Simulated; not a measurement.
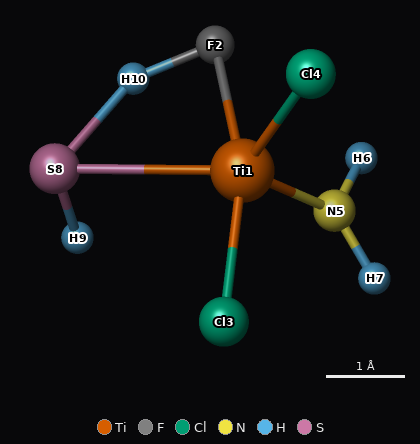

The input geometry (ball-and-stick view, seen at a tilt; atoms are numbered from 1 in the order of the input). Sticks mark near contacts. Bond lengths as drawn: Cl–Ti 2.19 Å, F–H 1.15 Å, F–Ti 2.05 Å, H–N 1.02 Å, H–S 1.35 to 1.63 Å, N–Ti 1.82 Å and S–Ti 2.55 Å.

## Run report: TiNH4SCl2F, molecular dynamics (part 1 of 3)

- system: TiNH4SCl2F
- method: RKS PBE0/def2-SVP

It belongs to a series of runs on one base structure; here: dynamics from the highest image of the converged band. Figures and captions count atoms from 1; the log counts them from 0 in places.

## Input
```yaml
crystal:
  periodic: [false, false, false]
  atoms:
    - { symbol: Ti, position_ang: [0.129679, -0.350488, 0.026437] }
    - { symbol: F, position_ang: [-0.735766, -1.021038, 1.757653] }
    - { symbol: Cl, position_ang: [1.567687, -0.097364, -1.604221] }
    - { symbol: Cl, position_ang: [-0.734143, 1.648744, 0.274336] }
    - { symbol: "N", position_ang: [-0.976196, -1.523305, -0.823086] }
    - { symbol: H, position_ang: [-1.79546, -1.889357, -0.340664] }
    - { symbol: H, position_ang: [-0.973139, -1.726252, -1.81912] }
    - { symbol: S, position_ang: [1.866169, -1.460907, 1.524792] }
    - { symbol: H, position_ang: [1.771065, -2.605532, 0.810655] }
    - { symbol: H, position_ang: [0.310107, -1.427604, 2.005817] }
basis:
  gaussian: { orbitals: def2-SVP }
hamiltonian:
  xc: pbe0
md:
  timestep: 0.5
  n_steps: 200
  ensemble: nve
  temperature: 300.0
  initial_velocities: maxwell_boltzmann
  seed: 9073
```

Launch command:
```bash
dft run input.yaml --threads 4 --pin off --max-ram 5120MiB --backend cpu --events-out ev --progress --plain --runs-dir out
```

## Output
```
Engine: dft, x86_64-unknown-linux-gnu
Functional definition: PBE0
  parameter a = 0.25
  parameter kappa = 0.804
  parameter beta = 0.06672455060314922
  exchange = (1 - a)*pbe_x(kappa = kappa, mu = beta*pi^2/3) + a*exact_x
  correlation = pbe_c(beta = beta)
1439 factors; integrals over basis functions are off by at most 3.4e-4 eV
mean field evaluation 1: about -63225.2234 eV, gradient 6.6e1 eV
mean field evaluation 2: about -63049.7485 eV, gradient 3.2e2 eV
mean field evaluation 4: about -63231.5167 eV, gradient 3.5e1 eV
mean field evaluation 8: about -63234.5177 eV, gradient 7.8e-1 eV
mean field evaluation 16: about -63234.5189 eV, gradient 9.6e-5 eV
mean field -63234.51890743 eV, -2323.8257079517 hartree, gradient 3.2e-5 eV, S^2 0.000000; 0 other end points of the search recorded, 0 dependent functions left out
the calculation of the forces begins
reference -63234.51898311 eV, -2323.8257107329 hartree; 46, 46 occupied and 87, 87 virtual orbitals, 1439 factors
md step     0: t =     0.00 fs  T =   300.0 K  F+E_penalty+E_count = -63234.51890743 eV  E_kin = 0.310224 eV  conserved = -63234.20868343 eV  (32 SCF iters)
these checks for a lower state are left out or cut short: starts, cluster_reference, orbital_swaps, neighbouring_geometries, increment
1439 factors; integrals over basis functions are off by at most 3.4e-4 eV
mean field -63234.51203645 eV, -2323.8254554479 hartree, gradient 1.0e-5 eV, S^2 0.000000; 0 other end points of the search recorded, 0 dependent functions left out
the calculation of the forces begins
reference -63234.51211205 eV, -2323.8254582261 hartree; 46, 46 occupied and 87, 87 virtual orbitals, 1439 factors
md step     1: t =     0.50 fs  T =   293.6 K  F+E_penalty+E_count = -63234.51203645 eV  E_kin = 0.303578 eV  conserved = -63234.20845831 eV  (38 SCF iters)
[... from here on the SCF iterations and repeated set-up lines of each step are left out, up to the last step ...]
md step     2: t =     1.00 fs  T =   276.9 K  F+E_penalty+E_count = -63234.49438038 eV  E_kin = 0.286345 eV  conserved = -63234.20803510 eV  (38 SCF iters)
md step     3: t =     1.50 fs  T =   256.1 K  F+E_penalty+E_count = -63234.47238280 eV  E_kin = 0.264791 eV  conserved = -63234.20759179 eV  (38 SCF iters)
md step     4: t =     2.00 fs  T =   237.6 K  F+E_penalty+E_count = -63234.45295858 eV  E_kin = 0.245696 eV  conserved = -63234.20726234 eV  (38 SCF iters)
md step     5: t =     2.50 fs  T =   226.5 K  F+E_penalty+E_count = -63234.44131370 eV  E_kin = 0.234189 eV  conserved = -63234.20712424 eV  (38 SCF iters)
md step     6: t =     3.00 fs  T =   224.8 K  F+E_penalty+E_count = -63234.43964566 eV  E_kin = 0.232441 eV  conserved = -63234.20720429 eV  (38 SCF iters)
md step     7: t =     3.50 fs  T =   231.3 K  F+E_penalty+E_count = -63234.44668412 eV  E_kin = 0.239201 eV  conserved = -63234.20748338 eV  (38 SCF iters)
md step     8: t =     4.00 fs  T =   241.9 K  F+E_penalty+E_count = -63234.45803378 eV  E_kin = 0.250145 eV  conserved = -63234.20788869 eV  (39 SCF iters)
md step     9: t =     4.50 fs  T =   250.6 K  F+E_penalty+E_count = -63234.46739873 eV  E_kin = 0.259110 eV  conserved = -63234.20828837 eV  (39 SCF iters)
md step    10: t =     5.00 fs  T =   251.7 K  F+E_penalty+E_count = -63234.46873169 eV  E_kin = 0.260228 eV  conserved = -63234.20850403 eV  (39 SCF iters)
md step    11: t =     5.50 fs  T =   242.4 K  F+E_penalty+E_count = -63234.45900206 eV  E_kin = 0.250622 eV  conserved = -63234.20837963 eV  (37 SCF iters)
md step    12: t =     6.00 fs  T =   224.9 K  F+E_penalty+E_count = -63234.44047172 eV  E_kin = 0.232568 eV  conserved = -63234.20790372 eV  (37 SCF iters)
md step    13: t =     6.50 fs  T =   206.3 K  F+E_penalty+E_count = -63234.42065452 eV  E_kin = 0.213351 eV  conserved = -63234.20730360 eV  (37 SCF iters)
md step    14: t =     7.00 fs  T =   195.1 K  F+E_penalty+E_count = -63234.40874978 eV  E_kin = 0.201795 eV  conserved = -63234.20695461 eV  (38 SCF iters)
md step    15: t =     7.50 fs  T =   196.3 K  F+E_penalty+E_count = -63234.41005429 eV  E_kin = 0.202960 eV  conserved = -63234.20709398 eV  (38 SCF iters)
md step    16: t =     8.00 fs  T =   207.8 K  F+E_penalty+E_count = -63234.42249925 eV  E_kin = 0.214891 eV  conserved = -63234.20760800 eV  (34 SCF iters)
md step    17: t =     8.50 fs  T =   222.6 K  F+E_penalty+E_count = -63234.43829196 eV  E_kin = 0.230147 eV  conserved = -63234.20814512 eV  (37 SCF iters)
md step    18: t =     9.00 fs  T =   232.7 K  F+E_penalty+E_count = -63234.44908907 eV  E_kin = 0.240673 eV  conserved = -63234.20841595 eV  (37 SCF iters)
md step    19: t =     9.50 fs  T =   234.1 K  F+E_penalty+E_count = -63234.45042832 eV  E_kin = 0.242068 eV  conserved = -63234.20836057 eV  (38 SCF iters)
md step    20: t =    10.00 fs  T =   227.0 K  F+E_penalty+E_count = -63234.44285276 eV  E_kin = 0.234756 eV  conserved = -63234.20809718 eV  (38 SCF iters)
md step    21: t =    10.50 fs  T =   215.2 K  F+E_penalty+E_count = -63234.43028171 eV  E_kin = 0.222492 eV  conserved = -63234.20778942 eV  (38 SCF iters)
md step    22: t =    11.00 fs  T =   203.0 K  F+E_penalty+E_count = -63234.41752428 eV  E_kin = 0.209966 eV  conserved = -63234.20755872 eV  (37 SCF iters)
md step    23: t =    11.50 fs  T =   194.2 K  F+E_penalty+E_count = -63234.40832519 eV  E_kin = 0.200864 eV  conserved = -63234.20746130 eV  (37 SCF iters)
md step    24: t =    12.00 fs  T =   190.4 K  F+E_penalty+E_count = -63234.40437931 eV  E_kin = 0.196876 eV  conserved = -63234.20750320 eV  (37 SCF iters)
md step    25: t =    12.50 fs  T =   191.0 K  F+E_penalty+E_count = -63234.40516076 eV  E_kin = 0.197500 eV  conserved = -63234.20766075 eV  (38 SCF iters)
md step    26: t =    13.00 fs  T =   193.8 K  F+E_penalty+E_count = -63234.40828548 eV  E_kin = 0.200396 eV  conserved = -63234.20788933 eV  (38 SCF iters)
md step    27: t =    13.50 fs  T =   195.5 K  F+E_penalty+E_count = -63234.41026649 eV  E_kin = 0.202147 eV  conserved = -63234.20811925 eV  (38 SCF iters)
md step    28: t =    14.00 fs  T =   192.9 K  F+E_penalty+E_count = -63234.40770211 eV  E_kin = 0.199455 eV  conserved = -63234.20824717 eV  (38 SCF iters)
md step    29: t =    14.50 fs  T =   184.5 K  F+E_penalty+E_count = -63234.39892932 eV  E_kin = 0.190768 eV  conserved = -63234.20816136 eV  (38 SCF iters)
md step    30: t =    15.00 fs  T =   172.0 K  F+E_penalty+E_count = -63234.38568222 eV  E_kin = 0.177861 eV  conserved = -63234.20782166 eV  (38 SCF iters)
md step    31: t =    15.50 fs  T =   160.7 K  F+E_penalty+E_count = -63234.37350070 eV  E_kin = 0.166136 eV  conserved = -63234.20736424 eV  (38 SCF iters)
md step    32: t =    16.00 fs  T =   157.0 K  F+E_penalty+E_count = -63234.36948210 eV  E_kin = 0.162394 eV  conserved = -63234.20708785 eV  (37 SCF iters)
md step    33: t =    16.50 fs  T =   164.9 K  F+E_penalty+E_count = -63234.37776104 eV  E_kin = 0.170519 eV  conserved = -63234.20724154 eV  (37 SCF iters)
md step    34: t =    17.00 fs  T =   181.9 K  F+E_penalty+E_count = -63234.39588664 eV  E_kin = 0.188108 eV  conserved = -63234.20777883 eV  (38 SCF iters)
md step    35: t =    17.50 fs  T =   200.3 K  F+E_penalty+E_count = -63234.41554068 eV  E_kin = 0.207165 eV  conserved = -63234.20837544 eV  (33 SCF iters)
md step    36: t =    18.00 fs  T =   211.4 K  F+E_penalty+E_count = -63234.42733216 eV  E_kin = 0.218631 eV  conserved = -63234.20870096 eV  (37 SCF iters)
md step    37: t =    18.50 fs  T =   210.0 K  F+E_penalty+E_count = -63234.42581599 eV  E_kin = 0.217175 eV  conserved = -63234.20864065 eV  (38 SCF iters)
md step    38: t =    19.00 fs  T =   196.4 K  F+E_penalty+E_count = -63234.41143118 eV  E_kin = 0.203136 eV  conserved = -63234.20829468 eV  (38 SCF iters)
md step    39: t =    19.50 fs  T =   175.4 K  F+E_penalty+E_count = -63234.38917950 eV  E_kin = 0.181333 eV  conserved = -63234.20784634 eV  (38 SCF iters)
md step    40: t =    20.00 fs  T =   153.2 K  F+E_penalty+E_count = -63234.36587876 eV  E_kin = 0.158427 eV  conserved = -63234.20745143 eV  (38 SCF iters)
md step    41: t =    20.50 fs  T =   135.9 K  F+E_penalty+E_count = -63234.34769021 eV  E_kin = 0.140490 eV  conserved = -63234.20719975 eV  (29 SCF iters)
md step    42: t =    21.00 fs  T =   127.1 K  F+E_penalty+E_count = -63234.33859976 eV  E_kin = 0.131473 eV  conserved = -63234.20712653 eV  (31 SCF iters)
md step    43: t =    21.50 fs  T =   128.2 K  F+E_penalty+E_count = -63234.33977556 eV  E_kin = 0.132543 eV  conserved = -63234.20723244 eV  (30 SCF iters)
md step    44: t =    22.00 fs  T =   137.4 K  F+E_penalty+E_count = -63234.34953953 eV  E_kin = 0.142050 eV  conserved = -63234.20748995 eV  (30 SCF iters)
md step    45: t =    22.50 fs  T =   150.9 K  F+E_penalty+E_count = -63234.36385488 eV  E_kin = 0.156022 eV  conserved = -63234.20783319 eV  (29 SCF iters)
md step    46: t =    23.00 fs  T =   163.7 K  F+E_penalty+E_count = -63234.37744357 eV  E_kin = 0.169294 eV  conserved = -63234.20814924 eV  (38 SCF iters)
md step    47: t =    23.50 fs  T =   171.5 K  F+E_penalty+E_count = -63234.38561610 eV  E_kin = 0.177321 eV  conserved = -63234.20829480 eV  (38 SCF iters)
md step    48: t =    24.00 fs  T =   172.4 K  F+E_penalty+E_count = -63234.38646299 eV  E_kin = 0.178294 eV  conserved = -63234.20816872 eV  (38 SCF iters)
md step    49: t =    24.50 fs  T =   168.7 K  F+E_penalty+E_count = -63234.38227009 eV  E_kin = 0.174451 eV  conserved = -63234.20781890 eV  (37 SCF iters)
md step    50: t =    25.00 fs  T =   165.5 K  F+E_penalty+E_count = -63234.37862526 eV  E_kin = 0.171143 eV  conserved = -63234.20748239 eV  (38 SCF iters)
md step    51: t =    25.50 fs  T =   167.6 K  F+E_penalty+E_count = -63234.38079609 eV  E_kin = 0.173351 eV  conserved = -63234.20744510 eV  (38 SCF iters)
md step    52: t =    26.00 fs  T =   175.8 K  F+E_penalty+E_count = -63234.38953967 eV  E_kin = 0.181751 eV  conserved = -63234.20778845 eV  (38 SCF iters)
md step    53: t =    26.50 fs  T =   185.3 K  F+E_penalty+E_count = -63234.39995272 eV  E_kin = 0.191664 eV  conserved = -63234.20828888 eV  (36 SCF iters)
md step    54: t =    27.00 fs  T =   189.7 K  F+E_penalty+E_count = -63234.40475664 eV  E_kin = 0.196160 eV  conserved = -63234.20859698 eV  (33 SCF iters)
md step    55: t =    27.50 fs  T =   184.7 K  F+E_penalty+E_count = -63234.39945906 eV  E_kin = 0.190953 eV  conserved = -63234.20850630 eV  (37 SCF iters)
md step    56: t =    28.00 fs  T =   171.6 K  F+E_penalty+E_count = -63234.38548042 eV  E_kin = 0.177408 eV  conserved = -63234.20807211 eV  (38 SCF iters)
md step    57: t =    28.50 fs  T =   156.5 K  F+E_penalty+E_count = -63234.36940073 eV  E_kin = 0.161859 eV  conserved = -63234.20754213 eV  (38 SCF iters)
md step    58: t =    29.00 fs  T =   147.1 K  F+E_penalty+E_count = -63234.35927306 eV  E_kin = 0.152081 eV  conserved = -63234.20719247 eV  (38 SCF iters)
md step    59: t =    29.50 fs  T =   148.2 K  F+E_penalty+E_count = -63234.36045889 eV  E_kin = 0.153289 eV  conserved = -63234.20716973 eV  (30 SCF iters)
md step    60: t =    30.00 fs  T =   160.5 K  F+E_penalty+E_count = -63234.37335187 eV  E_kin = 0.165919 eV  conserved = -63234.20743326 eV  (38 SCF iters)
md step    61: t =    30.50 fs  T =   179.9 K  F+E_penalty+E_count = -63234.39387319 eV  E_kin = 0.186044 eV  conserved = -63234.20782893 eV  (38 SCF iters)
md step    62: t =    31.00 fs  T =   200.7 K  F+E_penalty+E_count = -63234.41572940 eV  E_kin = 0.207520 eV  conserved = -63234.20820988 eV  (37 SCF iters)
md step    63: t =    31.50 fs  T =   216.8 K  F+E_penalty+E_count = -63234.43270266 eV  E_kin = 0.224208 eV  conserved = -63234.20849473 eV  (38 SCF iters)
md step    64: t =    32.00 fs  T =   223.8 K  F+E_penalty+E_count = -63234.44007977 eV  E_kin = 0.231441 eV  conserved = -63234.20863860 eV  (38 SCF iters)
md step    65: t =    32.50 fs  T =   219.5 K  F+E_penalty+E_count = -63234.43552251 eV  E_kin = 0.226933 eV  conserved = -63234.20858940 eV  (38 SCF iters)
md step    66: t =    33.00 fs  T =   204.7 K  F+E_penalty+E_count = -63234.41993758 eV  E_kin = 0.211642 eV  conserved = -63234.20829513 eV  (38 SCF iters)
md step    67: t =    33.50 fs  T =   184.1 K  F+E_penalty+E_count = -63234.39814802 eV  E_kin = 0.190362 eV  conserved = -63234.20778651 eV  (37 SCF iters)
md step    68: t =    34.00 fs  T =   165.3 K  F+E_penalty+E_count = -63234.37821007 eV  E_kin = 0.170961 eV  conserved = -63234.20724894 eV  (38 SCF iters)
md step    69: t =    34.50 fs  T =   156.2 K  F+E_penalty+E_count = -63234.36845162 eV  E_kin = 0.161488 eV  conserved = -63234.20696328 eV  (31 SCF iters)
md step    70: t =    35.00 fs  T =   160.7 K  F+E_penalty+E_count = -63234.37325105 eV  E_kin = 0.166153 eV  conserved = -63234.20709845 eV  (31 SCF iters)
md step    71: t =    35.50 fs  T =   177.0 K  F+E_penalty+E_count = -63234.39057219 eV  E_kin = 0.183018 eV  conserved = -63234.20755421 eV  (31 SCF iters)
md step    72: t =    36.00 fs  T =   198.6 K  F+E_penalty+E_count = -63234.41344188 eV  E_kin = 0.205392 eV  conserved = -63234.20805007 eV  (38 SCF iters)
md step    73: t =    36.50 fs  T =   218.3 K  F+E_penalty+E_count = -63234.43410411 eV  E_kin = 0.225741 eV  conserved = -63234.20836359 eV  (34 SCF iters)
md step    74: t =    37.00 fs  T =   231.1 K  F+E_penalty+E_count = -63234.44745407 eV  E_kin = 0.238993 eV  conserved = -63234.20846112 eV  (38 SCF iters)
md step    75: t =    37.50 fs  T =   235.3 K  F+E_penalty+E_count = -63234.45177068 eV  E_kin = 0.243336 eV  conserved = -63234.20843517 eV  (38 SCF iters)
md step    76: t =    38.00 fs  T =   231.3 K  F+E_penalty+E_count = -63234.44752030 eV  E_kin = 0.239155 eV  conserved = -63234.20836513 eV  (38 SCF iters)
md step    77: t =    38.50 fs  T =   220.5 K  F+E_penalty+E_count = -63234.43620591 eV  E_kin = 0.227966 eV  conserved = -63234.20824026 eV  (37 SCF iters)
md step    78: t =    39.00 fs  T =   205.4 K  F+E_penalty+E_count = -63234.42042017 eV  E_kin = 0.212428 eV  conserved = -63234.20799186 eV  (38 SCF iters)
md step    79: t =    39.50 fs  T =   190.5 K  F+E_penalty+E_count = -63234.40464105 eV  E_kin = 0.197031 eV  conserved = -63234.20761001 eV  (38 SCF iters)
md step    80: t =    40.00 fs  T =   181.7 K  F+E_penalty+E_count = -63234.39511224 eV  E_kin = 0.187865 eV  conserved = -63234.20724683 eV  (38 SCF iters)
md step    81: t =    40.50 fs  T =   184.0 K  F+E_penalty+E_count = -63234.39743300 eV  E_kin = 0.190264 eV  conserved = -63234.20716857 eV  (30 SCF iters)
md step    82: t =    41.00 fs  T =   198.4 K  F+E_penalty+E_count = -63234.41269012 eV  E_kin = 0.205166 eV  conserved = -63234.20752454 eV  (30 SCF iters)
md step    83: t =    41.50 fs  T =   219.8 K  F+E_penalty+E_count = -63234.43543534 eV  E_kin = 0.227286 eV  conserved = -63234.20814949 eV  (38 SCF iters)
md step    84: t =    42.00 fs  T =   239.4 K  F+E_penalty+E_count = -63234.45620251 eV  E_kin = 0.247547 eV  conserved = -63234.20865556 eV  (37 SCF iters)
md step    85: t =    42.50 fs  T =   249.9 K  F+E_penalty+E_count = -63234.46719779 eV  E_kin = 0.258451 eV  conserved = -63234.20874636 eV  (37 SCF iters)
md step    86: t =    43.00 fs  T =   249.7 K  F+E_penalty+E_count = -63234.46667381 eV  E_kin = 0.258230 eV  conserved = -63234.20844386 eV  (37 SCF iters)
md step    87: t =    43.50 fs  T =   242.4 K  F+E_penalty+E_count = -63234.45870526 eV  E_kin = 0.250672 eV  conserved = -63234.20803370 eV  (38 SCF iters)
md step    88: t =    44.00 fs  T =   233.3 K  F+E_penalty+E_count = -63234.44909657 eV  E_kin = 0.241293 eV  conserved = -63234.20780390 eV  (37 SCF iters)
md step    89: t =    44.50 fs  T =   225.7 K  F+E_penalty+E_count = -63234.44119112 eV  E_kin = 0.233378 eV  conserved = -63234.20781285 eV  (38 SCF iters)
md step    90: t =    45.00 fs  T =   219.5 K  F+E_penalty+E_count = -63234.43492919 eV  E_kin = 0.227032 eV  conserved = -63234.20789697 eV  (37 SCF iters)
md step    91: t =    45.50 fs  T =   213.9 K  F+E_penalty+E_count = -63234.42911339 eV  E_kin = 0.221238 eV  conserved = -63234.20787565 eV  (37 SCF iters)
md step    92: t =    46.00 fs  T =   209.2 K  F+E_penalty+E_count = -63234.42401308 eV  E_kin = 0.216294 eV  conserved = -63234.20771865 eV  (34 SCF iters)
md step    93: t =    46.50 fs  T =   207.3 K  F+E_penalty+E_count = -63234.42186589 eV  E_kin = 0.214329 eV  conserved = -63234.20753668 eV  (38 SCF iters)
md step    94: t =    47.00 fs  T =   210.7 K  F+E_penalty+E_count = -63234.42530949 eV  E_kin = 0.217846 eV  conserved = -63234.20746306 eV  (37 SCF iters)
md step    95: t =    47.50 fs  T =   220.3 K  F+E_penalty+E_count = -63234.43540357 eV  E_kin = 0.227841 eV  conserved = -63234.20756272 eV  (38 SCF iters)
md step    96: t =    48.00 fs  T =   234.8 K  F+E_penalty+E_count = -63234.45061922 eV  E_kin = 0.242800 eV  conserved = -63234.20781953 eV  (38 SCF iters)
md step    97: t =    48.50 fs  T =   250.4 K  F+E_penalty+E_count = -63234.46706328 eV  E_kin = 0.258897 eV  conserved = -63234.20816623 eV  (38 SCF iters)
md step    98: t =    49.00 fs  T =   262.1 K  F+E_penalty+E_count = -63234.47956192 eV  E_kin = 0.271063 eV  conserved = -63234.20849924 eV  (37 SCF iters)
md step    99: t =    49.50 fs  T =   265.6 K  F+E_penalty+E_count = -63234.48333020 eV  E_kin = 0.274647 eV  conserved = -63234.20868329 eV  (37 SCF iters)
md step   100: t =    50.00 fs  T =   258.7 K  F+E_penalty+E_count = -63234.47607245 eV  E_kin = 0.267486 eV  conserved = -63234.20858637 eV  (37 SCF iters)
md step   101: t =    50.50 fs  T =   243.4 K  F+E_penalty+E_count = -63234.45988179 eV  E_kin = 0.251703 eV  conserved = -63234.20817834 eV  (37 SCF iters)
md step   102: t =    51.00 fs  T =   226.2 K  F+E_penalty+E_count = -63234.44148616 eV  E_kin = 0.233862 eV  conserved = -63234.20762398 eV  (37 SCF iters)
md step   103: t =    51.50 fs  T =   215.1 K  F+E_penalty+E_count = -63234.42963183 eV  E_kin = 0.222408 eV  conserved = -63234.20722419 eV  (38 SCF iters)
md step   104: t =    52.00 fs  T =   216.0 K  F+E_penalty+E_count = -63234.43057722 eV  E_kin = 0.223379 eV  conserved = -63234.20719861 eV  (37 SCF iters)
md step   105: t =    52.50 fs  T =   229.4 K  F+E_penalty+E_count = -63234.44478194 eV  E_kin = 0.237243 eV  conserved = -63234.20753847 eV  (37 SCF iters)
md step   106: t =    53.00 fs  T =   250.3 K  F+E_penalty+E_count = -63234.46692055 eV  E_kin = 0.258853 eV  conserved = -63234.20806743 eV  (37 SCF iters)
md step   107: t =    53.50 fs  T =   270.7 K  F+E_penalty+E_count = -63234.48852115 eV  E_kin = 0.279956 eV  conserved = -63234.20856501 eV  (37 SCF iters)
```

Run time: the PBE0/def2-SVP dynamics run behind this (10 atoms in its input) took 16 min of wall time on 4 threads of Intel Xeon at 2.7 GHz, with a peak memory of 0.43 GiB. The host was shared, so the time is rough. The program was a development build.
